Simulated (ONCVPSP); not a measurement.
# How the rcfact shapes an ONCV potential for Cr

One potential is built and tested. Then the rcfact is changed, to learn what it costs or gains.

Method: ONCVPSP 4.0.1, PBEsol, scalar-relativistic.

2 further runs of the same task are left out: 2 that didn't finish.

## (1) The design

Typed settings, in words:

```json
{
 "element": "chromium (Cr, Z = 24)",
 "type": "optimised norm-conserving Vanderbilt (ONCV)",
 "frozen core": "[Ar]",
 "valence charge": "6",
 "reference configuration": "3d5 4s0.5 4p0.5",
 "partial waves": "4s: rc 2.60 bohr, ncon 4, nbas 7, qcut 2.1 1/bohr, 2 projectors, debl 1.4 Ha; 4p: rc 2.60 bohr, ncon 5, nbas 9, qcut 3.5 1/bohr, 2 projectors, debl 1.4 Ha; 3d: rc 1.65 bohr, ncon 4, nbas 9, qcut 9.9 1/bohr, 1 projector",
 "local potential": "polynomial inside 1.25 bohr (lpopt 5, dvloc0 3 Ha)",
 "core correction": "Teter function, fcfact 5.75, rcfact 1.15"
}
```

The nodes and maxima of the atom's own shells, from an earlier all-electron run, set the scale for the radii.

All-electron outer shells of the reference configuration (PBEsol, scalar-relativistic, ld1.x):

```csv
shell,level (eV),outermost node (bohr),outermost maximum (bohr)
3s,-74.50,0.36,0.78
3p,-46.07,0.33,0.80
4s,-4.51,1.12,2.71
3d,-3.64,–,0.84
4p,-1.37,1.25,3.85
```

## (2) The first potential

Input file Cr.dat:

```
# ATOM AND REFERENCE CONFIGURATION
# atsym  z   nc   nv     iexc    psfile
  Cr 24.00    5    3  -116133      upf
#
#   n    l    f
    1    0    2.00
    2    0    2.00
    2    1    6.00
    3    0    2.00
    3    1    6.00
    3    2    5.00
    4    0    0.50
    4    1    0.50
#
# PSEUDOPOTENTIAL AND OPTIMIZATION
# lmax
    2
#
#   l,   rc,      ep,       ncon, nbas, qcut
    0    2.60    0.00    4    7    2.10
    1    2.60    0.00    5    9    3.50
    2    1.65    0.00    4    9    9.90
#
# LOCAL POTENTIAL
# lloc, lpopt,  rc(5),   dvloc0
    4    5    1.25    3.00
#
# VANDERBILT-KLEINMAN-BYLANDER PROJECTORs
# l, nproj, debl
    0    2    1.40
    1    2    1.40
    2    1    2.60
#
# MODEL CORE CHARGE
# icmod, fcfact, rcfact
    3    5.75    1.15
#
# LOG DERIVATIVE ANALYSIS
# epsh1, epsh2, depsh
   -2.00    5.00    0.02
#
# OUTPUT GRID
# rlmax, drl
    6.00    0.01
#
# TEST CONFIGURATIONS
# ncnf
    4
# nvcnf
#   n    l    f
    3
    3    2    5.00
    4    0    1.00
    4    1    0.00
#
    3
    3    2    5.00
    4    0    0.00
    4    1    0.00
#
    3
    3    2    4.00
    4    0    0.00
    4    1    0.00
#
    3
    3    2    3.00
    4    0    0.00
    4    1    0.00
#
```

Run with:

```sh
$ oncvpsp.x < Cr.dat > Cr.out
```

The output, Cr.out (without the consistency checks and plot data):

```text
ONCVPSP  (Optimized Norm-Conservinng Vanderbilt PSeudopotential)
scalar-relativistic version 4.0.1

#   n    l    f        energy (Ha)
    1    0    2.00    -2.1590511E+02
    2    0    2.00    -2.4511753E+01
    2    1    6.00    -2.0614661E+01
    3    0    2.00    -2.7377094E+00
    3    1    6.00    -1.6931002E+00
    3    2    5.00    -1.3359212E-01
    4    0    0.50    -1.6592951E-01
    4    1    0.50    -5.0297689E-02

Reference configufation results
  iterations    35
  all-electron total energy (Ha)   -1.04939590D+03

Begin loop to  construct optimized pseudo wave functions
and semi-local pseudopoentials for all angular momenta

   Wellstate for l =  0  n =  6
     eigenvalue =   1.2341
     asymptotic potential =   1.7341
     half-point radius =  5.5068

Calculating optimized projector #   1

 for l=   0

    Fraction of norm inside rc  0.308115
    Optimizing pswf for qcut=   2.11 a_B^-1,  ecut=   2.22 Ha
    Residual kinetic energy error=  4.16D-03 Ha

    Energy error per electron        Cutoff
         Ha          eV             Ha
         0.01000     0.27211        1.55
         0.00100     0.02721        5.88
         0.00010     0.00272       15.50
         0.00001     0.00027       18.81

Calculating optimized projector #   2

 for l=   0

    Fraction of norm inside rc  0.145320
    Optimizing pswf for qcut=   2.11 a_B^-1,  ecut=   2.22 Ha
    Residual kinetic energy error=  9.88D-02 Ha

    Energy error per electron        Cutoff
         Ha          eV             Ha
         0.01000     0.27211        3.87
         0.00100     0.02721        9.81
         0.00010     0.00272       18.28
         0.00001     0.00027       21.30

   Wellstate for l =  1  n =  6
     eigenvalue =   1.3497
     asymptotic potential =   1.8497
     half-point radius =  5.6540

Calculating optimized projector #   1

 for l=   1

    Fraction of norm inside rc  0.098480
    Optimizing pswf for qcut=   3.50 a_B^-1,  ecut=   6.14 Ha
    Residual kinetic energy error=  7.01D-05 Ha

    Energy error per electron        Cutoff
         Ha          eV             Ha
         0.01000     0.27211        0.47
         0.00100     0.02721        0.97
         0.00010     0.00272        3.98
         0.00001     0.00027       33.06

Calculating optimized projector #   2

 for l=   1

    Fraction of norm inside rc  0.166360
    Optimizing pswf for qcut=   3.50 a_B^-1,  ecut=   6.14 Ha
    Residual kinetic energy error=  1.61D-02 Ha

    Energy error per electron        Cutoff
         Ha          eV             Ha
         0.01000     0.27211        8.66
         0.00100     0.02721       43.31
         0.00010     0.00272       50.37
         0.00001     0.00027       54.71

Calculating optimized projector #   1

 for l=   2

    Fraction of norm inside rc  0.681199
    Optimizing pswf for qcut=   9.90 a_B^-1,  ecut=  49.02 Ha
    Residual kinetic energy error=  3.07D-06 Ha

    Energy error per electron        Cutoff
         Ha          eV             Ha
         0.01000     0.27211       29.69
         0.00100     0.02721       36.09
         0.00010     0.00272       41.07
         0.00001     0.00027       45.41

Construct Vanderbilt / Kleinmman-Bylander projectors

B matrix Hermiticity error, ll=   0
   1   2   -4.1810E-05

  Orthonormal projector coefficients  4.7026E+00  6.4683E-01

B matrix Hermiticity error, ll=   1
   1   2   -2.5750E-05

  Orthonormal projector coefficients  5.8838E+00  1.0304E+00

Model core correction analysis
  based on d2Exc/dn_idn_j

d2excae - all-electron derivatives

   -2.199347D-02   -1.086786D-02   -5.154198D-03
   -1.086094D-02   -3.616797D-02   -2.756200D-02
   -5.146239D-03   -2.754057D-02   -3.570213D-02

d2excps - pseudofunction derivatives with no core correction

   -4.466708D-02   -1.226931D-02   -5.426840D-03
   -1.226053D-02   -3.694628D-02   -2.778767D-02
   -5.418644D-03   -2.776906D-02   -3.575576D-02

rms 2nd derivative error    7.592950E-03

rmatch, rhocmatch    1.5395    0.8586

Teter function model core charge with specified parameters

d2excps - pseudofunction derivatives with core correction

   -3.535634D-02   -1.177468D-02   -5.343090D-03
   -1.176688D-02   -3.686912D-02   -2.779047D-02
   -5.334938D-03   -2.777060D-02   -3.576325D-02

rms 2nd derivative error    4.483068E-03

Pseudoatom total energy   -9.695807

Diagnostic tests using Vanderbilt-Kleinman-Bylander pseudopotentials
  1 or more projectors used as specified by nproj input data

   l    rcore       rmatch      e in        delta e   norm test  slope test

   0   2.6061352   2.6852631  -0.1659295  -0.0000003   1.0000087   0.9999681
   0   2.6061352   2.6852631   1.2340705   0.0000019   0.9998901   0.9998901

   1   2.6061352   2.6852631  -0.0502977   0.0000003   1.0000078   1.0000060
   1   2.6061352   2.6852631   1.3497023   0.0000001   1.0001427   1.0001427

   2   1.6540567   1.7042775  -0.1335921  -0.0000006   1.0000002   1.0000029

 Testing for bound ghosts
   n   l    E NL Schr. Eq   E Basis Diag.   E Cutoff

   1   0       -0.165930       -0.161883     27.45

   2   1       -0.050297       -0.027883     57.76

   3   2       -0.133593       -0.127636    125.86

 Testing for highly-localized positive-energy ghosts
       l    <radius>/rc     E Basis Diag.   E Cutoff

       0        0.209641        1.069552     27.45  WARNING - GHOST(+)

       1        0.855383        2.246540     57.76  WARNING - GHOST(+)

Test configuration 0

   n   l     f        eae           eps        diff
   1   0  2.0000 -215.90510502
   2   0  2.0000  -24.51175253
   2   1  6.0000  -20.61466068
   3   0  2.0000   -2.73770940
   3   1  6.0000   -1.69310021
   3   2  5.0000   -0.13359212   -0.13359274   -6.22D-07
   4   0  0.5000   -0.16592951   -0.16592981   -3.02D-07
   4   1  0.5000   -0.05029769   -0.05029739    2.94D-07

    Total energies and differences
      AE_ref= -1.04939590D+03  AE_tst= -1.04939590D+03  dif=  0.00D+00
      PS_ref= -9.69580730D+00  PS_tst= -9.69580730D+00  dif=  4.62D-14
      PSP excitation error= -4.62D-14

Test configuration 1

   n   l     f        eae           eps        diff
   1   0  2.0000 -215.87840031
   2   0  2.0000  -24.48745793
   2   1  6.0000  -20.59018604
   3   0  2.0000   -2.71104803
   3   1  6.0000   -1.66611275
   3   2  5.0000   -0.10763331   -0.10779654   -1.63D-04
   4   0  1.0000   -0.14758633   -0.14755054    3.58D-05

    Total energies and differences
      AE_ref= -1.04939590D+03  AE_tst= -1.04945291D+03  dif= -5.70D-02
      PS_ref= -9.69580730D+00  PS_tst= -9.75283188D+00  dif= -5.70D-02
      PSP excitation error=  1.03D-05

Test configuration 2

   n   l     f        eae           eps        diff
   1   0  2.0000 -216.13529361
   2   0  2.0000  -24.73424801
   2   1  6.0000  -20.83786298
   3   0  2.0000   -2.96636522
   3   1  6.0000   -1.92297685
   3   2  5.0000   -0.36175879   -0.35986060    1.90D-03

    Total energies and differences
      AE_ref= -1.04939590D+03  AE_tst= -1.04920031D+03  dif=  1.96D-01
      PS_ref= -9.69580730D+00  PS_tst= -9.50012736D+00  dif=  1.96D-01
      PSP excitation error= -9.13D-05

Test configuration 3

psatom: WARNING lschvkbb convergence error n,l,iter=   2   1   5
ea(ii),et,emin,emax -5.953816E-02 -6.549198E-02 -6.549198E-02 -6.549198E-02
run_config: WARNING for fully non-local PS atom, stg. 1
 WARNING no output for configuration 4

Test configuration 4

psatom: WARNING lschvkbb convergence error n,l,iter=   3   2   3
ea(ii),et,emin,emax -1.335927E-01 -1.469520E-01 -1.469520E-01 -1.469520E-01
run_config: WARNING for fully non-local PS atom, stg. 1
 WARNING no output for configuration 5
```

It took 3.3 s on 1 thread, shared host.

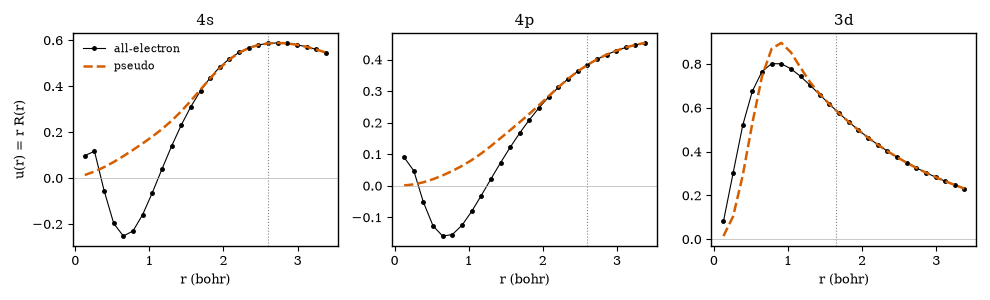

Bound waves of the atom and their pseudo partners (4s, 4p, 3d), with the matching radii dotted. The curves join 26 sampled radii, too few to resolve the innermost nodes.

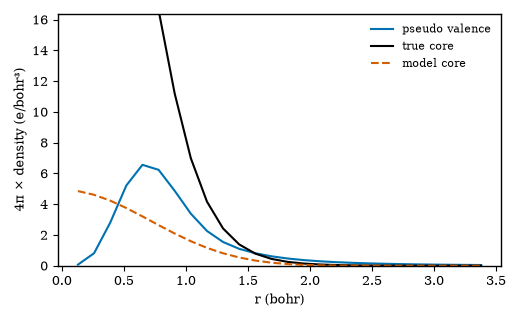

Valence density, true core and model core. The true core is left out near the nucleus, where the program caps it.

## (3) The configuration tests of the same run

2 tests gave no usable energy difference (3d4 4s0 4p0; 3d3 4s0 4p0).

The tests as a table, with energies relative to 3d5 4s0.5 4p0.5.

```tsv
valence configuration	charge	ΔE all-electron (eV)	error AE − PS (meV)
3d5 4s1 4p0	0	-1.551	+0.3
3d5 4s0 4p0	+1	5.322	-2.5
```

## (4) Does it scatter like the atom?

Taken from the files of the generation run. The phase is arctan(r·R′/R) of the radial function R, unwrapped, with energies in Ha. A pole is an energy at which the radial function vanishes at the test radius. The pseudo phase is shifted by a multiple of π to meet the all-electron one at the reference energy. Levels narrower than the energy grid can be missing from the poles. The last column is the largest difference on the grid between −0.5 and +0.5 Ha.

```tsv
channel	radius (bohr)	reference (Ha)	poles AE	poles PS	window around the reference with phases within 0.05 rad (Ha)	largest difference near zero (rad)
s	2.64	-0.17	0.93	0.92, 4.87	below 2.3	0.001
p	2.64	-0.05	-1.68, 1.40	1.40, 2.50	-1.5 to 2.0	0.004
d	1.67	-0.13	0.46	0.49	below 1.3	0.007
```

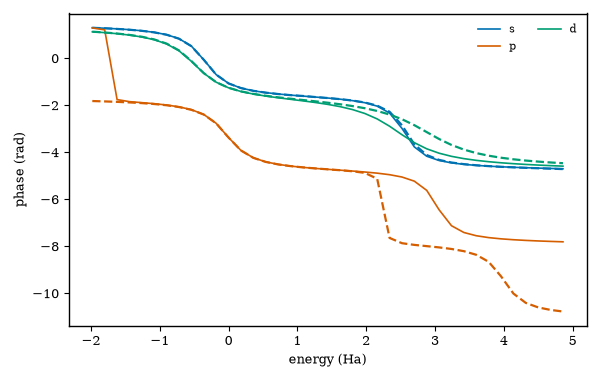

All-electron (solid) and pseudo (dashed) phases against energy.

## (5) Plane-wave cutoff and ghosts

Read off the output, the cutoffs (Ha) at which the residual kinetic energy of the hardest occupied pseudo-wave falls to 1 and 0.1 mHa per electron: 36 Ha and 41 Ha.

The program's own ghost test: no bound ghost flagged; GHOST(+) flagged for s at 29.1 eV, p at 61.1 eV.

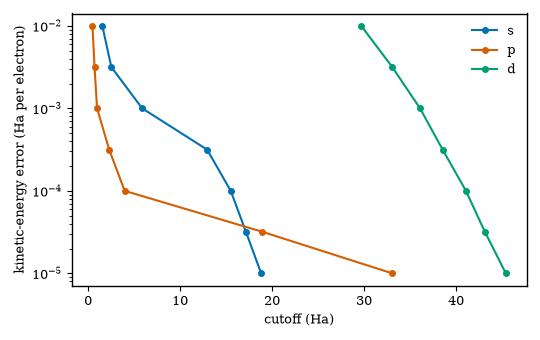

Convergence profile of the first projector's wave in each channel.

## (6) Now with rcfact = 0.96

Cr.dat: that of step 2 with these lines changed.

```diff
@@ -35,3 +35,3 @@
 # icmod, fcfact, rcfact
-    3    5.75    1.15
+    3    5.75    0.96
 #
```

Run with:

```sh
$ oncvpsp.x < Cr.dat > Cr.out
```

What the program wrote to Cr.out (without the consistency checks and plot data):

```text
ONCVPSP  (Optimized Norm-Conservinng Vanderbilt PSeudopotential)
scalar-relativistic version 4.0.1

[... all-electron levels as in step 2 ...]

Begin loop to  construct optimized pseudo wave functions
and semi-local pseudopoentials for all angular momenta

   Wellstate for l =  0  n =  6
     eigenvalue =   1.2341
     asymptotic potential =   1.7341
     half-point radius =  5.5068

Calculating optimized projector #   1

 for l=   0

    Fraction of norm inside rc  0.308115
    Optimizing pswf for qcut=   2.11 a_B^-1,  ecut=   2.22 Ha
    Residual kinetic energy error=  4.16D-03 Ha

    Energy error per electron        Cutoff
         Ha          eV             Ha
         0.01000     0.27211        1.55
         0.00100     0.02721        5.88
         0.00010     0.00272       15.50
         0.00001     0.00027       18.81

Calculating optimized projector #   2

 for l=   0

    Fraction of norm inside rc  0.145320
    Optimizing pswf for qcut=   2.11 a_B^-1,  ecut=   2.22 Ha
    Residual kinetic energy error=  9.88D-02 Ha

    Energy error per electron        Cutoff
         Ha          eV             Ha
         0.01000     0.27211        3.87
         0.00100     0.02721        9.81
         0.00010     0.00272       18.28
         0.00001     0.00027       21.30

   Wellstate for l =  1  n =  6
     eigenvalue =   1.3497
     asymptotic potential =   1.8497
     half-point radius =  5.6540

Calculating optimized projector #   1

 for l=   1

    Fraction of norm inside rc  0.098480
    Optimizing pswf for qcut=   3.50 a_B^-1,  ecut=   6.14 Ha
    Residual kinetic energy error=  7.01D-05 Ha

    Energy error per electron        Cutoff
         Ha          eV             Ha
         0.01000     0.27211        0.47
         0.00100     0.02721        0.97
         0.00010     0.00272        3.98
         0.00001     0.00027       33.06

Calculating optimized projector #   2

 for l=   1

    Fraction of norm inside rc  0.166360
    Optimizing pswf for qcut=   3.50 a_B^-1,  ecut=   6.14 Ha
    Residual kinetic energy error=  1.61D-02 Ha

    Energy error per electron        Cutoff
         Ha          eV             Ha
         0.01000     0.27211        8.66
         0.00100     0.02721       43.31
         0.00010     0.00272       50.37
         0.00001     0.00027       54.71

Calculating optimized projector #   1

 for l=   2

    Fraction of norm inside rc  0.681199
    Optimizing pswf for qcut=   9.90 a_B^-1,  ecut=  49.02 Ha
    Residual kinetic energy error=  3.07D-06 Ha

    Energy error per electron        Cutoff
         Ha          eV             Ha
         0.01000     0.27211       29.69
         0.00100     0.02721       36.09
         0.00010     0.00272       41.07
         0.00001     0.00027       45.41

Construct Vanderbilt / Kleinmman-Bylander projectors

B matrix Hermiticity error, ll=   0
   1   2   -4.1810E-05

  Orthonormal projector coefficients  4.7026E+00  6.4683E-01

B matrix Hermiticity error, ll=   1
   1   2   -2.5750E-05

  Orthonormal projector coefficients  5.8838E+00  1.0304E+00

Model core correction analysis
  based on d2Exc/dn_idn_j

d2excae - all-electron derivatives

   -2.199347D-02   -1.086786D-02   -5.154198D-03
   -1.086094D-02   -3.616797D-02   -2.756200D-02
   -5.146239D-03   -2.754057D-02   -3.570213D-02

d2excps - pseudofunction derivatives with no core correction

   -4.466708D-02   -1.226931D-02   -5.426840D-03
   -1.226053D-02   -3.694628D-02   -2.778767D-02
   -5.418644D-03   -2.776906D-02   -3.575576D-02

rms 2nd derivative error    7.592950E-03

rmatch, rhocmatch    1.5395    0.8586

Teter function model core charge with specified parameters

d2excps - pseudofunction derivatives with core correction

   -3.844940D-02   -1.212058D-02   -5.407928D-03
   -1.211192D-02   -3.696848D-02   -2.779577D-02
   -5.399733D-03   -2.777706D-02   -3.575845D-02

rms 2nd derivative error    5.525851E-03

Pseudoatom total energy   -9.634038

Diagnostic tests using Vanderbilt-Kleinman-Bylander pseudopotentials
  1 or more projectors used as specified by nproj input data

   l    rcore       rmatch      e in        delta e   norm test  slope test

   0   2.6061352   2.6852631  -0.1659295  -0.0000003   1.0000087   0.9999681
   0   2.6061352   2.6852631   1.2340705   0.0000019   0.9998901   0.9998901

   1   2.6061352   2.6852631  -0.0502977   0.0000003   1.0000078   1.0000060
   1   2.6061352   2.6852631   1.3497023   0.0000001   1.0001427   1.0001427

   2   1.6540567   1.7042775  -0.1335921  -0.0000006   1.0000002   1.0000029

 Testing for bound ghosts
   n   l    E NL Schr. Eq   E Basis Diag.   E Cutoff

   1   0       -0.165930       -0.161883     27.45

   2   1       -0.050297       -0.027883     57.76

   3   2       -0.133593       -0.127636    125.86

 Testing for highly-localized positive-energy ghosts
       l    <radius>/rc     E Basis Diag.   E Cutoff

       0        0.209641        1.069552     27.45  WARNING - GHOST(+)

       1        0.855383        2.246540     57.76  WARNING - GHOST(+)

Test configuration 0

   n   l     f        eae           eps        diff
   1   0  2.0000 -215.90510502
   2   0  2.0000  -24.51175253
   2   1  6.0000  -20.61466068
   3   0  2.0000   -2.73770940
   3   1  6.0000   -1.69310021
   3   2  5.0000   -0.13359212   -0.13359274   -6.22D-07
   4   0  0.5000   -0.16592951   -0.16592981   -3.02D-07
   4   1  0.5000   -0.05029769   -0.05029739    2.94D-07

    Total energies and differences
      AE_ref= -1.04939590D+03  AE_tst= -1.04939590D+03  dif=  0.00D+00
      PS_ref= -9.63403801D+00  PS_tst= -9.63403801D+00  dif=  4.26D-14
      PSP excitation error= -4.26D-14

Test configuration 1

   n   l     f        eae           eps        diff
   1   0  2.0000 -215.87840031
   2   0  2.0000  -24.48745793
   2   1  6.0000  -20.59018604
   3   0  2.0000   -2.71104803
   3   1  6.0000   -1.66611275
   3   2  5.0000   -0.10763331   -0.10779631   -1.63D-04
   4   0  1.0000   -0.14758633   -0.14754975    3.66D-05

    Total energies and differences
      AE_ref= -1.04939590D+03  AE_tst= -1.04945291D+03  dif= -5.70D-02
      PS_ref= -9.63403801D+00  PS_tst= -9.69106552D+00  dif= -5.70D-02
      PSP excitation error=  1.32D-05

Test configuration 2

   n   l     f        eae           eps        diff
   1   0  2.0000 -216.13529361
   2   0  2.0000  -24.73424801
   2   1  6.0000  -20.83786298
   3   0  2.0000   -2.96636522
   3   1  6.0000   -1.92297685
   3   2  5.0000   -0.36175879   -0.35976190    2.00D-03

    Total energies and differences
      AE_ref= -1.04939590D+03  AE_tst= -1.04920031D+03  dif=  1.96D-01
      PS_ref= -9.63403801D+00  PS_tst= -9.43841406D+00  dif=  1.96D-01
      PSP excitation error= -3.53D-05

Test configuration 3

psatom: WARNING lschvkbb convergence error n,l,iter=   2   1   5
ea(ii),et,emin,emax -5.954081E-02 -6.549489E-02 -6.549489E-02 -6.549489E-02
run_config: WARNING for fully non-local PS atom, stg. 1
 WARNING no output for configuration 4

Test configuration 4

psatom: WARNING lschvkbb convergence error n,l,iter=   3   2   3
ea(ii),et,emin,emax -1.335927E-01 -1.469520E-01 -1.469520E-01 -1.469520E-01
run_config: WARNING for fully non-local PS atom, stg. 1
 WARNING no output for configuration 5
```

Wall time 3.4 s (1 thread, shared host).

2 tests gave no usable energy difference (3d4 4s0 4p0; 3d3 4s0 4p0).

Energies count from the reference configuration 3d5 4s0.5 4p0.5; the error is all-electron less pseudo.

| valence configuration | charge | ΔE all-electron (eV) | error AE − PS (meV) |
| --- | --- | --- | --- |
| 3d5 4s1 4p0 | 0 | -1.551 | +0.4 |
| 3d5 4s0 4p0 | +1 | 5.322 | -1.0 |

Against the first potential, the loose cutoff stays at 36 Ha, the largest error in the tests that it solved is -1.0 meV (3d5 4s0 4p0) and there is no bound ghost. The cutoff and ghost tests hold the potential at its reference, so a core or compensation setting can't move them.

[end of part 1 of 2]
